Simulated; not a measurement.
CH5AlClNO

Input file:

```
crystal:
  periodic: [false, false, false]
  atoms:
    - {symbol: Al, position_ang: [-0.449734, 0.194415, 0.637912]}
    - {symbol: N, position_ang: [1.147890, -0.961969, 0.298734]}
    - {symbol: O, position_ang: [-1.451534, -0.156016, -0.721058]}
    - {symbol: C, position_ang: [-0.882645, 1.205999, -0.887616]}
    - {symbol: H, position_ang: [1.106457, -1.172029, -0.695685]}
    - {symbol: Cl, position_ang: [-0.686130, -0.012260, 2.725099]}
    - {symbol: H, position_ang: [1.101793, -1.837990, 0.811964]}
    - {symbol: H, position_ang: [2.044517, -0.532955, 0.503681]}
    - {symbol: H, position_ang: [-1.655825, 1.976824, -0.880643]}
    - {symbol: H, position_ang: [-0.274890, 1.295979, -1.792387]}
basis:
  gaussian: {orbitals: def2-TZVPP}
hamiltonian: {xc: pbe0, dispersion: d4}
output: {orbitals: {seedname: orbitals}}
```

Command:

```sh
dft run in.yaml --threads 4 --pin off --events-out ev --progress --plain --max-ram 9574MiB
```

The product side of a reaction path; geometry: PBE0-D4/def2-TZVP.

All numbers below come from an electronic-structure code, RKS PBE0-D4/def2-TZVPP.

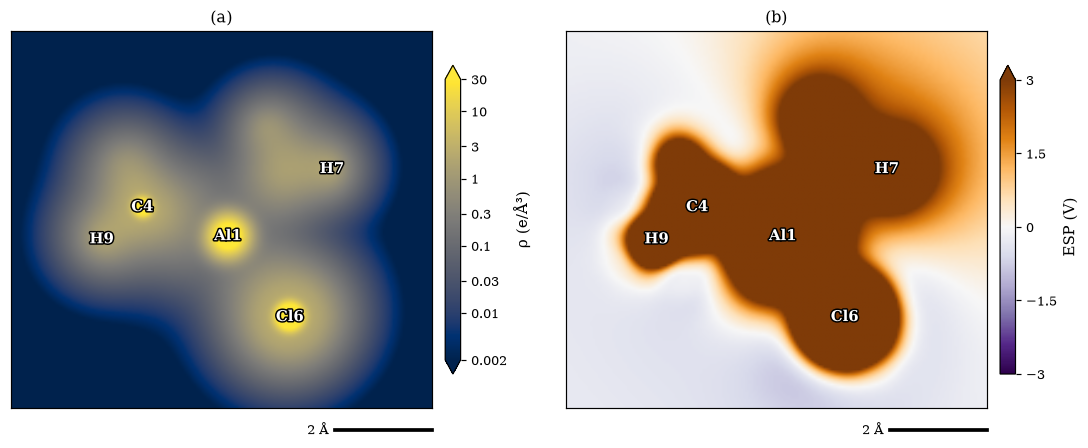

Figure 1. (a) total electron density; (b) molecular electrostatic potential on the plane of atoms C4, Al1 and Cl6.

Read the bonding off the picture.

Answer. Atoms in the plane: Al, C, Cl and H.
C–Al (1.88 Å): ρ is about 0.68 e/Å³ halfway.
Al–Cl (2.11 Å): ρ is about 0.72 e/Å³ halfway.
C–H (1.09 Å): the density is about 2 e/Å³ at the midpoint.
In this plane, outside the dense part of the molecule, the potential is most negative (−0.8 V) near Cl6.

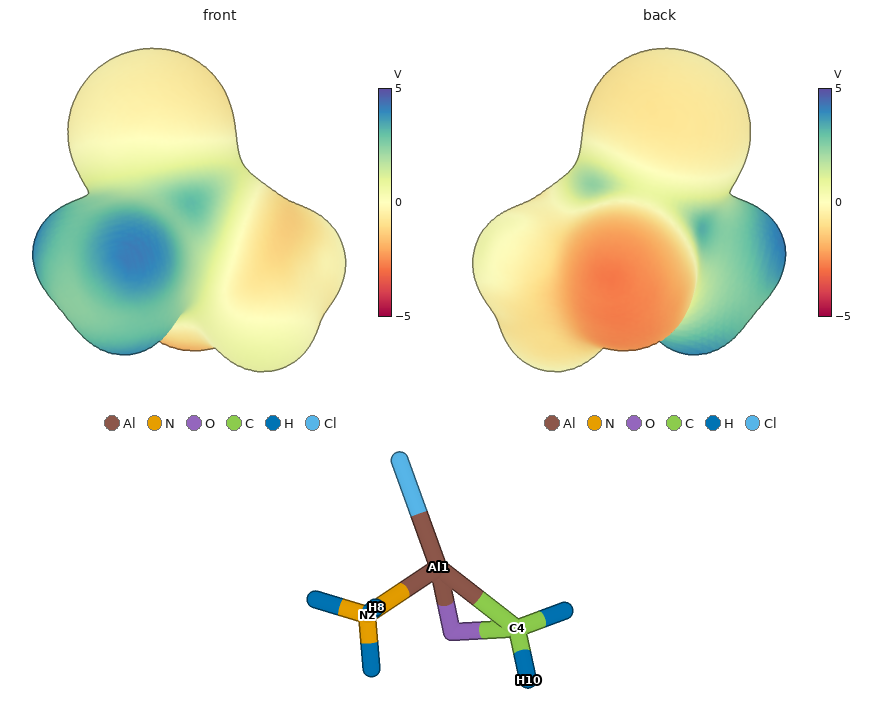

Figure 2. The electrostatic potential painted on the density surface at 0.004 e/bohr³, seen from the front and from behind; the colour scale runs from red (negative) to blue (positive). The bare structure is drawn below in the same view.

Which sites attract a positive test charge, and which a negative one?

Answer. A positive charge is drawn to the negative regions and a negative charge to the positive ones. The most negative region (about −2.7 V) lies over O3, the most positive (about +4.1 V) over H7 and H8. O3 is a likely acceptor of a hydrogen bond.

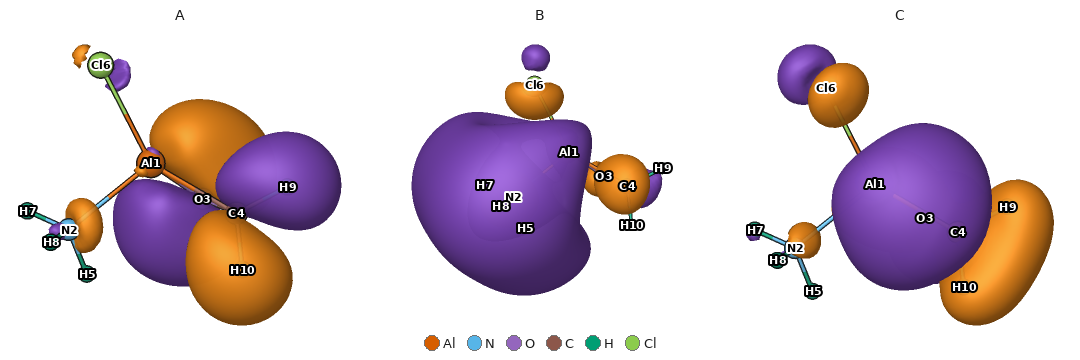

Figure 3. Three frontier orbitals at ±0.06 Å⁻³ᐟ² (orange and purple are the two phases), in no order.

Which picture is the HOMO−1, the HOMO and the LUMO?

Answer. A is the HOMO−1 (−6.87 eV). It lies mainly on O3 (about 65 %), C4 (about 10 %), H10 (about 5 %) and H9 (about 5 %). C is the HOMO (−5.72 eV). It lies mainly on C4 (about 35 %), O3 (about 30 %) and Al1 (about 20 %). B is the LUMO (−0.60 eV). By Hirshfeld shares it lies mainly on H8 (about 20 %), Al1 (about 20 %), H7 (about 15 %), N2 (about 15 %) and H5 (about 15 %).

What is the HOMO–LUMO gap?

Answer. 5.12 eV between the orbital energies.

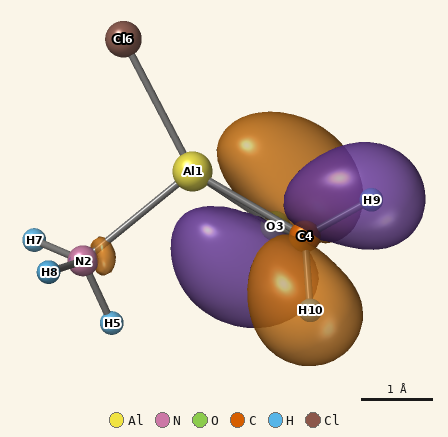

Figure 4. The HOMO−1 at ±0.1 Å⁻³ᐟ² (orange and purple are the two phases), seen across its widest extent.

What is the character of this orbital?

Answer. By Hirshfeld shares it lies mainly on O3 (about 65 %), C4 (about 10 %), H10 (about 5 %) and H9 (about 5 %). Its energy is −6.87 eV.

Timing: a run of the PBE0-D4/def2-TZVPP calculation behind this (10 atoms in its input) took 3.4 s (wall time) on 4 threads of Arm Neoverse V1. The host was shared, so the time is rough. The program was a development build.
